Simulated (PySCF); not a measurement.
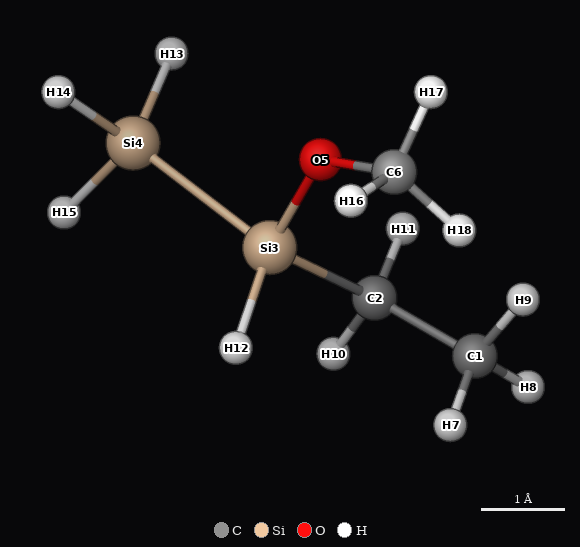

C₃H₁₂OSi₂, before the relaxation. A ball-and-stick model, seen from a free direction.

The start comes from GFN2-xTB.

These are results of PySCF 2.14.0, density-fitted response routines, PBE0-D3(BJ)/def2-SVP geometry optimisation, gas phase, not measurements.

```xyz
18

C    -0.8985   -2.1275   -0.4010
C    -1.2878   -0.6539   -0.4872
Si   -0.1714    0.5414    0.5159
Si   -0.6706    2.7484    0.1201
O     1.3909    0.5094    0.0527
C     2.3892   -0.4527    0.2152
H    -0.8700   -2.4610    0.6348
H    -1.6111   -2.7518   -0.9390
H     0.0833   -2.2899   -0.8415
H    -2.3179   -0.5434   -0.1426
H    -1.2889   -0.3573   -1.5391
H    -0.2744    0.0644    1.9132
H    -0.7373    3.1240   -1.2968
H     0.2547    3.6995    0.7420
H    -1.9937    3.0603    0.6720
H     2.8400   -0.3578    1.2063
H     3.1549   -0.2803   -0.5427
H     1.9999   -1.4655    0.1060
```

**Predict the outcome.**

The largest moves after the best rigid fit, 0.62 Å, are those of H16 and H17. Largest moves by element: H 0.62 Å, O 0.27 Å, Si 0.12 Å, C 0.06 Å. Some distances before and after: Si3–Si4 2.297 → 2.343 Å, Si3–O5 1.630 → 1.673 Å, C2–Si3 1.919 → 1.883 Å, Si4–H13 1.467 → 1.497 Å. Among the angles between lasting bonds that change: Si3–O5–C6 131.8° → 125.9°, Si4–Si3–H12 117.2° → 111.4°, Si3–Si4–H13 115.0° → 110.1°. Among other motions, groups turn about O5–C6 by about 45°. Over 14 geometry steps the energy falls by 19.8 kJ/mol. Largest force component: 1.1 eV/Å at the start, 0.018 eV/Å at the end.

History of the run:

```
step  E − E(0), kJ/mol  largest force component, eV/Å
   0              0.00                         1.1235
   1            -16.87                         0.2400
   2            -18.13                         0.1022
   3            -18.51                         0.0989
   4            -18.65                         0.0795
   5            -18.91                         0.0884
   6            -19.03                         0.0823
   7            -19.24                         0.0849
   8            -19.40                         0.0690
   9            -19.58                         0.0372
  10            -19.62                         0.0529
  11            -19.67                         0.0460
  12            -19.74                         0.0323
  13            -19.76                         0.0264
  14            -19.78                         0.0183
```

Final geometry:

```xyz
18

C    -0.9197   -2.1060   -0.3591
C    -1.3131   -0.6327   -0.4339
Si   -0.1108    0.5428    0.4135
Si   -0.7377    2.7773    0.0915
O     1.4407    0.4333   -0.2038
C     2.4120   -0.4973    0.1793
H    -0.8036   -2.4430    0.6837
H    -1.6737   -2.7554   -0.8313
H     0.0364   -2.2922   -0.8723
H    -2.2997   -0.4676    0.0371
H    -1.4244   -0.3123   -1.4844
H    -0.0544    0.1925    1.8764
H    -0.6737    3.1251   -1.3627
H     0.1661    3.7022    0.8428
H    -2.1419    3.0036    0.5628
H     2.3582   -0.7394    1.2575
H     3.4114   -0.0812   -0.0246
H     2.3191   -1.4434   -0.3840
```

The end point in the same view:

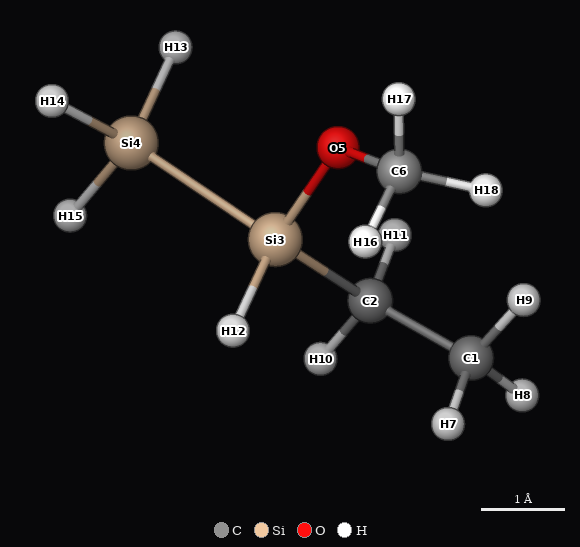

Cost: the PBE0-D3(BJ)/def2-SVP geometry optimisation behind this (18 atoms in its input) took 3.7 min of wall time on one thread (processor not recorded).
